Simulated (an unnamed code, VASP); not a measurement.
# Cross-check of CuPd2F between VASP and the unnamed code, part 2 of 2

Aim: how closely do two programs agree when they are given the same cell, functional and k mesh? The cell is generated by rule, not measured, and may not be a known phase. The cell comes out of the VASP series on this material, whose earlier steps may have relaxed, scaled or displaced it; both programs get it as it stands.

VASP 6.6.1 and the unnamed code.

So far. Step 2 (VASP: band structure, PBE): The run ends at a pressure of 0.13 GPa. Step 5 (unnamed code: single point, PBE): The run ends at a pressure of 0.04 GPa.

## Step 6: VASP: single point, PBE

Level of this step: PBE, no spin polarisation; plane waves and PAW (Cu, Pd, F); invented cell (VASP).

The same cell, functional, mesh and smearing now go to VASP, with its own data sets and cutoff.

Input file INCAR:

```
SYSTEM = CuPd2F
PREC = Accurate
ENCUT = 520
EDIFF = 1E-06
NELM = 100
ISMEAR = -5
SIGMA = 0.05
LREAL = .FALSE.
ALGO = Normal
GGA = PE
LORBIT = 11
LWAVE = .FALSE.
LCHARG = .FALSE.
KPAR = 2
NEDOS = 2001
```

Input file POSCAR:

```
CuPd2F
1.0
    4.5847834003      0.0000000000      0.0000000000
   -2.2923917002      3.9705388978      0.0000000000
    0.0000000000      0.0000000000      3.7092636661
Cu Pd F
1 2 1
Direct
    0.0000000000      0.0000000000      0.5000000000
    0.3333333300      0.6666666700      0.0000000000
    0.6666666700      0.3333333300      0.0000000000
    0.0000000000      0.0000000000      0.0000000000
```

Input file KPOINTS:

```
Automatic mesh
0
Gamma
8 8 9
0 0 0
```

The projector-augmented-wave data sets are Cu, Pd and F (PBE family, release 64).

Run with:

```bash
$ mpirun -np 2 vasp_std
```

Numbers of over 12 decimals in the logs are rounded to 6 here.

The program printed:

```text
[... set-up lines as in an earlier step ...]
 entering main loop
       N       E                     dE             d eps       ncg     rms          rms(c)
DAV:   1     0.302193756434E+03    0.30219E+03   -0.18163E+04  2300   0.193E+03
DAV:   2     0.901317651655E+01   -0.29318E+03   -0.28026E+03  2519   0.401E+02
DAV:   3    -0.169059780503E+02   -0.25919E+02   -0.25040E+02  3044   0.117E+02
DAV:   4    -0.175959045289E+02   -0.68993E+00   -0.68752E+00  2521   0.195E+01
[...]
DAV:  22    -0.150144129848E+02    0.16220E-05   -0.10608E-07  1185   0.675E-03    0.316E-04
DAV:  23    -0.150144142374E+02   -0.12526E-05   -0.49707E-08  1192   0.586E-03    0.389E-04
DAV:  24    -0.150144140966E+02    0.14077E-06   -0.23050E-08  1178   0.206E-03
   1 F= -.15014414E+02 E0= -.15014414E+02  d E =0.000000E+00
 -----------------------------------------------------------------------------
|                                                                             |
|           W    W    AA    RRRRR   N    N  II  N    N   GGGG   !!!           |
|           W    W   A  A   R    R  NN   N  II  NN   N  G    G  !!!           |
|           W    W  A    A  R    R  N N  N  II  N N  N  G       !!!           |
|           W WW W  AAAAAA  RRRRR   N  N N  II  N  N N  G  GGG   !            |
|           WW  WW  A    A  R   R   N   NN  II  N   NN  G    G                |
|           W    W  A    A  R    R  N    N  II  N    N   GGGG   !!!           |
|                                                                             |
|     Tetrahedron method does not include variations of the Fermi             |
|     occupations, so forces and stress will be inaccurate. We suggest        |
|     using a different smearing scheme ISMEAR = 1 or 2 for metals in         |
|     relaxations.                                                            |
|                                                                             |
 -----------------------------------------------------------------------------
```

From OUTCAR (step 6):

```text
  Total        0.1127501      0.1127501      0.0072168     -0.0000000     -0.0000000      0.0000000
  in kB        2.6752949      2.6752949      0.1712377     -0.0000000     -0.0000000      0.0000000
  external PRESSURE =       1.8406092 kB  Pullay stress =       0.0000000 kB

 POSITION                                       TOTAL-FORCE (eV/Angst)
 -----------------------------------------------------------------------------------
      0.00000      0.00000      1.85463         0.000000      0.000000      0.000000
     -0.00000      2.64703      0.00000        -0.000000      0.000000      0.000000
      2.29239      1.32351      0.00000         0.000000     -0.000000     -0.000000
      0.00000      0.00000      0.00000        -0.000000      0.000000      0.000000
 -----------------------------------------------------------------------------------
    total drift:                                0.000000      0.000000     -0.000000

  FREE ENERGIE OF THE ION-ELECTRON SYSTEM (eV)
  ---------------------------------------------------
  free  energy   TOTEN  =       -15.0144140966 eV

  energy  without entropy=      -15.0144140966  energy(sigma->0) =      -15.01441410

[... 1 part as in an earlier step ...]

[... 2 further parts left out ...]
[key lines of the parts left out:]
E-fermi :   4.5425
```

The run ends at a pressure of 0.18 GPa.

## Step 7: Comparison

Both answers:

```tsv
quantity	unnamed code	VASP	difference
pressure (GPa)	0.04	0.18	-0.15
```

The unnamed code's pressure holds a Pulay correction of 0.23 GPa; VASP's holds none.

## Step 8: VASP: band structure, PBE, spin-orbit coupling

The same path points are solved in both programs, so levels can be compared one by one.

Input file INCAR:

```
SYSTEM = CuPd2F
PREC = Accurate
ENCUT = 520
EDIFF = 1E-06
NELM = 100
ISMEAR = 0
SIGMA = 0.05
LREAL = .FALSE.
ALGO = Normal
GGA = PE
LNONCOLLINEAR = .TRUE.
MAGMOM = 0 0 0 0 0 0 0 0 0 0 0 0
NBANDS = 50
GGA_COMPAT = .FALSE.
LASPH = .TRUE.
LSORBIT = .TRUE.
LMAXMIX = 4
LORBIT = 11
LWAVE = .FALSE.
LCHARG = .FALSE.
KPAR = 2
```

POSCAR is that of step 6.

Input file KPOINTS:

```
Automatic mesh
0
Gamma
5 5 5
0 0 0
```

Input file KPOINTS_OPT:

```
Line mode
16
Line-mode
Reciprocal
  0.00000000   0.00000000   0.00000000 GAMMA
  0.50000000   0.00000000   0.00000000 M

  0.50000000   0.00000000   0.00000000 M
  0.33333333   0.33333333   0.00000000 K

  0.33333333   0.33333333   0.00000000 K
  0.00000000   0.00000000   0.00000000 GAMMA

  0.00000000   0.00000000   0.00000000 GAMMA
  0.00000000   0.00000000   0.50000000 A

  0.00000000   0.00000000   0.50000000 A
  0.50000000   0.00000000   0.50000000 L

  0.50000000   0.00000000   0.50000000 L
  0.33333333   0.33333333   0.50000000 H

  0.33333333   0.33333333   0.50000000 H
  0.00000000   0.00000000   0.50000000 A

  0.50000000   0.00000000   0.50000000 L
  0.50000000   0.00000000   0.00000000 M

  0.33333333   0.33333333   0.00000000 K
  0.33333333   0.33333333   0.50000000 H
```

Run with:

```bash
$ mpirun -np 2 vasp_ncl
```

The program printed:

```text
[... set-up lines as in an earlier step ...]
 entering main loop
       N       E                     dE             d eps       ncg     rms          rms(c)
DAV:   1     0.387811122572E+03    0.38781E+03   -0.17081E+04  1500   0.180E+03
DAV:   2     0.339161754150E+02   -0.35389E+03   -0.32285E+03  1628   0.428E+02
DAV:   3    -0.147544152377E+02   -0.48671E+02   -0.44040E+02  1656   0.166E+02
DAV:   4    -0.176459378376E+02   -0.28915E+01   -0.28302E+01  2000   0.422E+01
[...]
DAV:  16    -0.151095305849E+02   -0.99400E-05   -0.39993E-05  2138   0.185E-01    0.243E-02
DAV:  17    -0.151095249972E+02    0.55878E-05   -0.12144E-05  1720   0.105E-01    0.904E-03
DAV:  18    -0.151095244772E+02    0.51991E-06   -0.80983E-06  1800   0.822E-02
   1 F= -.15109524E+02 E0= -.15106165E+02  d E =-.671804E-02  mag=     0.0000    -0.0000    -0.0000
 Start KPOINTS_OPT (optional k-point list driver)
k-point batch [1-15\144]
       N       E                     dE             ncg
DAV:   1     0.658760349995E+04    0.19950E+04     1500
DAV:   2     0.127058774755E+04   -0.53170E+04     1624
DAV:   3     0.553924186722E+03   -0.71666E+03     1660
DAV:   4     0.516128775400E+03   -0.37795E+02     1878
DAV:   5     0.514940019522E+03   -0.11888E+01     1988
DAV:   6     0.514878042735E+03   -0.61977E-01     2084
DAV:   7     0.514877258378E+03   -0.78436E-03     2044
DAV:   8     0.514877243026E+03   -0.15351E-04     1924
DAV:   9     0.514877242816E+03   -0.21054E-06     1080
[...]
k-point batch [136-144\144]
       N       E                     dE             ncg
DAV:   1     0.987782562971E+04   -0.77051E+04      900
DAV:   2     0.680950044960E+04   -0.30683E+04      986
DAV:   3     0.638786626996E+04   -0.42163E+03      988
DAV:   4     0.636401189673E+04   -0.23854E+02     1100
DAV:   5     0.636336424148E+04   -0.64766E+00     1054
DAV:   6     0.636332976748E+04   -0.34474E-01     1178
DAV:   7     0.636332883327E+04   -0.93420E-03     1120
DAV:   8     0.636332879687E+04   -0.36404E-04     1170
DAV:   9     0.636332879666E+04   -0.21156E-06      558
```

Hardware: 2 MPI ranks of Intel Xeon 6975P-C (Granite Rapids), shared host.

Parts of OUTCAR (step 8):

```text
  Total        0.1258104      0.1258104      0.2401760     -0.0000000      0.0000000      0.0000000
  in kB        2.9851833      2.9851833      5.6988096     -0.0000000      0.0000000      0.0000000
  external PRESSURE =       3.8897254 kB  Pullay stress =       0.0000000 kB

 POSITION                                       TOTAL-FORCE (eV/Angst)
 -----------------------------------------------------------------------------------
      0.00000      0.00000      1.85463        -0.000000      0.000000      0.000000
     -0.00000      2.64703      0.00000         0.000000     -0.000000      0.000000
      2.29239      1.32351      0.00000        -0.000000     -0.000000      0.000000
      0.00000      0.00000      0.00000        -0.000000      0.000000      0.000000
 -----------------------------------------------------------------------------------
    total drift:                                0.000000      0.000000      0.000000

  FREE ENERGIE OF THE ION-ELECTRON SYSTEM (eV)
  ---------------------------------------------------
  free  energy   TOTEN  =       -15.1095244772 eV

  energy  without entropy=      -15.1028064378  energy(sigma->0) =      -15.10616546

 magnetization (x)
# of ion       s       p       d       tot
------------------------------------------
    1       -0.000   0.000  -0.000  -0.000
    2       -0.000   0.000  -0.000  -0.000
    3        0.000   0.000  -0.000  -0.000
    4       -0.000  -0.000   0.000  -0.000
--------------------------------------------------
tot         -0.000   0.000  -0.000  -0.000

 magnetization (y)
# of ion       s       p       d       tot
------------------------------------------
    1        0.000  -0.000   0.000   0.000
    2        0.000   0.000  -0.000  -0.000
    3        0.000   0.000   0.000   0.000
    4        0.000   0.000   0.000   0.000
--------------------------------------------------
tot          0.000   0.000   0.000   0.000

 magnetization (z)
# of ion       s       p       d       tot
------------------------------------------
    1        0.000   0.000  -0.000   0.000
    2        0.000   0.000   0.000   0.000
    3        0.000   0.000   0.000   0.000
    4        0.000   0.000   0.000   0.000
--------------------------------------------------
tot          0.000   0.000  -0.000   0.000

[... 1 part as in an earlier step ...]

[... 2 further parts left out ...]
[key lines of the parts left out:]
E-fermi :   4.4924
```

The run ends at a pressure of 0.39 GPa.

## Step 9: unnamed code: band structure, PBE, spin-orbit coupling

The same cell, functional, mesh and smearing now go to the unnamed code, which takes its cutoff from its data sets.

The cell comes out of the VASP series on this material, whose earlier steps may have relaxed, scaled or displaced it; both programs get it as it stands.

Input file input.yaml:

```yaml
crystal:
  lattice:
    - [4.5847834003, 0.0, 0.0]
    - [-2.2923917002, 3.9705388978, 0.0]
    - [0.0, 0.0, 3.7092636661]
  atoms:
    - { symbol: Cu, position: [0.0, 0.0, 0.5] }
    - { symbol: Pd, position: [0.33333333, 0.66666667, 0.0] }
    - { symbol: Pd, position: [0.66666667, 0.33333333, 0.0] }
    - { symbol: F, position: [0.0, 0.0, 0.0] }
hamiltonian:
  xc: pbe
  pseudopotentials: { kind: paw_fr }
magnetization:
  noncollinear: true
  spin_orbit: true
kpoints:
  mp_grid: { grid: [5, 5, 5] }
  band_path:
    path:
      - [0.0, 0.0, 0.0]
      - [0.13333, 0.0, 0.0]
      - [0.3, 0.0, 0.0]
      - [0.46667, 0.0, 0.0]
      - [0.46667, 0.06667, 0.0]
      - [0.41111, 0.17778, 0.0]
      - [0.35556, 0.28889, 0.0]
      - [0.28889, 0.28889, 0.0]
      - [0.17778, 0.17778, 0.0]
      - [0.06667, 0.06667, 0.0]
      - [0.0, 0.0, 0.03333]
      - [0.0, 0.0, 0.2]
      - [0.0, 0.0, 0.36667]
      - [0.0, 0.0, 0.5]
      - [0.16667, 0.0, 0.5]
      - [0.3, 0.0, 0.5]
      - [0.46667, 0.0, 0.5]
      - [0.46667, 0.06667, 0.5]
      - [0.41111, 0.17778, 0.5]
      - [0.35556, 0.28889, 0.5]
      - [0.28889, 0.28889, 0.5]
      - [0.17778, 0.17778, 0.5]
      - [0.06667, 0.06667, 0.5]
      - [0.5, 0.0, 0.46667]
      - [0.5, 0.0, 0.3]
      - [0.5, 0.0, 0.13333]
      - [0.33333, 0.33333, 0.0]
      - [0.33333, 0.33333, 0.16667]
      - [0.33333, 0.33333, 0.33333]
      - [0.33333, 0.33333, 0.5]
    npoints: 1
scf:
  occupations: { method: gaussian, width: 0.05 }
  n_extra_bands: 16
output:
  forces: true
  stress: true
  eigenvalues: true
```

Run with:

```bash
$ dft run input.yaml --threads 2 --pin off --max-ram 4608MiB --backend cpu --events-out ev --progress --plain --runs-dir out
```

The program printed:

```text
[...]
non-collinear run that drives no moment, with spin-orbit: no starting moment large enough to seed its density (crystal.atoms[].spin), no starting occupations that ask for one, no magnetisation constraint and no magnetic field, so the semilocal B_xc is pinned to zero
Crystal: 4 atoms, lattice volume = 67.524 Å³
[...]
k-point 1: bands = [... 58 lower, 10.4297, 10.4297, 10.4696, 10.4696, 10.6041, 10.6041, 15.5397, 15.5397, ... 12 higher]
  k-point 2: bands = [... 58 lower, 10.3780, 10.3780, 10.8287, 10.8287, 11.2807, 11.2807, 13.3107, 13.3107, ... 12 higher]
  k-point 14: bands = [... 58 lower, 10.7273, 10.7273, 11.1267, 11.1267, 12.9551, 12.9551, 13.5361, 13.5361, ... 12 higher]
[key lines of the parts left out:]
SCF converged after 15 iterations
Magnetization: |M| = 0.0000 μB,  M = (+0.0000, +0.0000, +0.0000) μB
Free energy (F): -21379.986583 eV
Fermi energy:    10.869646 eV
P = ⅓ Tr σ = 0.1577 GPa (1.577 kbar)
```

Wall time 46 s (2 threads of Arm Neoverse N1, shared host); peak memory 0.59 GiB; 90 s of CPU time.

## Step 10: Differences

What differs besides the data sets and the points named for the pairs above, as far as they apply: spin-orbit coupling enters by fully relativistic files in the unnamed code and inside the spheres in VASP; the data sets hold 62 valence electrons in the unnamed code (fully relativistic PAW (standard-fr) files) and 38 in VASP. Total energies have different zeros and are not compared.

The two programs side by side:

```tsv
quantity	unnamed code	VASP	difference
pressure (GPa)	0.16	0.39	-0.23
```

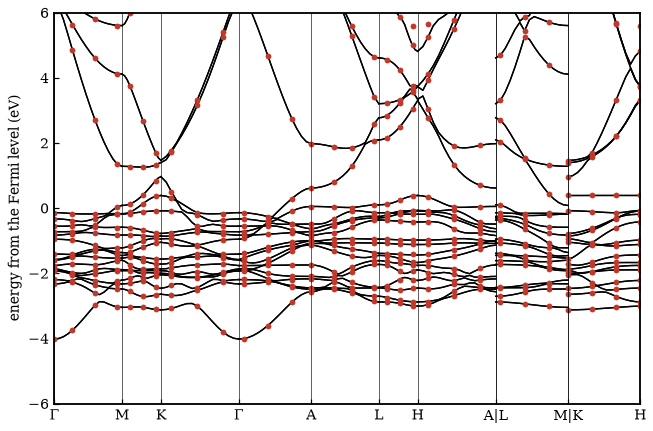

Bands from VASP (lines) and levels from the unnamed code (dots). Dots without a line are higher empty bands that the VASP plot leaves out.

Levels from 3 eV below to 2 eV above the Fermi level differ by 5 meV r.m.s. and 12 meV at most; each VASP level is matched to the nearest of the unnamed code, which flatters the figure a little. The unnamed code's pressure holds a Pulay correction of 0.24 GPa; VASP's holds none.

## Step 11: Outcome

| Property | Result |
| --- | --- |
| r.m.s. difference of levels near the Fermi level (band structure, PBE) | 9.3 meV |
| difference in pressure (single point, PBE) | -0.15 GPa |
| r.m.s. difference of levels near the Fermi level (band structure, PBE, spin-orbit coupling) | 5.0 meV |

The difference in pressure is -0.15 GPa (single point, PBE), within the 1 GPa picked in this series as the mark of a large difference. Differences of this kind measure data sets and numerical settings, not the functional's error against experiment.

[Lines on the potential files, build, host, timing and source positions are cut from VASP's logs without a mark.]

[Logs are printed without paths, hosts, clocks, repeated set-up lines and the standing remarks that a program may print on its own settings, such as how far it seeks lower states.]

[Hosts, paths, dates, database ids (printed as entryN), source tags and the programs' standing remarks are cut or masked in the printed files.]
